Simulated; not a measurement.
# NbB2/MoS2/Cd: predicting the current at a higher bias

Set-up. Plane waves with PAW datasets, PBE. The lower electrode is NbB2 (AlB2 0001), the upper Cd (hcp 0001) and the barrier 3 atomic planes of MoS2 (3R layers), 8.5 Å between the electrodes' last planes; the interfaces come from a short slab relaxed first (with D3(BJ) where the barrier is layered). Density and potential are solved under bias with the ions held; a positive bias raises the lower lead's Fermi level. The zero-bias conductance is G₀ = 8.99e13 S/m². The mesh check is the change of the current on every other mesh point.

What is known so far:

```
V (V)  J (ampere/m²)  J / G₀V  mesh check (%)  lead misfit (meV)
−0.20       −1.88e13   1.0482               2                 72
+0.20        1.90e13   1.0550              17                 60
```

**Question.** Write J = G₀V (1 + aV + bV²), the first terms of a series in the bias, fix a and b from the two rows, and predict J at +2 V.

Working: The odd part gives a = (1.0550 − 1.0482) / (2 × 0.2) = 0.017 V⁻¹, and the even part b = ((1.0550 + 1.0482) / 2 − 1) / 0.2² = 1.290 V⁻². At 2 V the bracket is 1 + (0.034) + (5.160) = 6.194, so J = 1.11e15 ampere/m².

Check: The run gave 1.83e14 ampere/m² (J / G₀V = 1.016), with a mesh check of 15 %. The prediction is 6.1 times that, too high by a factor of 6.1. The even part b rests on a departure from 1 smaller than the two mesh checks could make it, so its size and sign weren't secure. Whether higher terms of the series or mesh errors of the fitted rows make the miss wasn't traced.

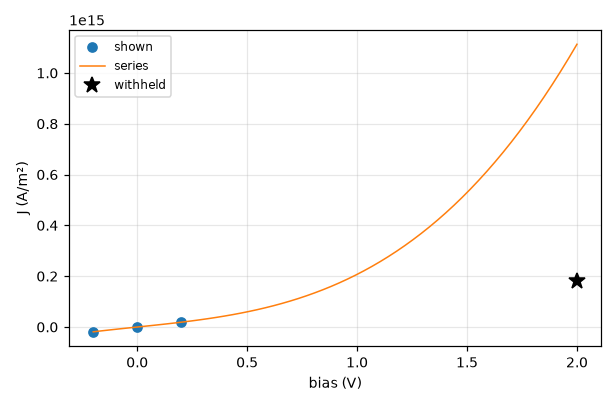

Series and withheld point.

**Limits.** The interfaces are ideal, one cell wide, strained to a common net and relaxed from one registry with their symmetry kept. No spin-orbit coupling, phonons, disorder or image charges enter. The rows shown are chosen by tests on error estimates (under 100 to 120 %), lead steps (under 150 meV, though the program warns over 25), intact interfaces and, for fits, a steady trend in the rows shown; the data set holds 87 series of this kind, and not all pass.

Measured cost of this study's runs, whether or not they are used above (cutoff 420 eV), all on 4 threads of Arm Neoverse N1, shared host:

| run | level | formula | atoms | k-mesh | wall time |
| --- | --- | --- | --- | --- | --- |
| cell relaxation | PBE+D3(BJ) | NbB2 | 3 | 12×12×10 | 5.3 s |
| cell relaxation | PBE+D3(BJ) | Cd | 2 | 12×12×6 | 9.5 s |
| relaxation of atoms | PBE+D3(BJ) | NbCd2B2MoS2 | 16 | 8×8×1 | 2.4 min |
| SCF and current under bias | PBE | Nb8Cd11B14MoS2 | 36 | 12×12×1 | 61 min |

[Logs are printed without paths, hosts, clocks, repeated set-up lines and the standing remarks that a program may print on its own settings, such as how far it seeks lower states.]
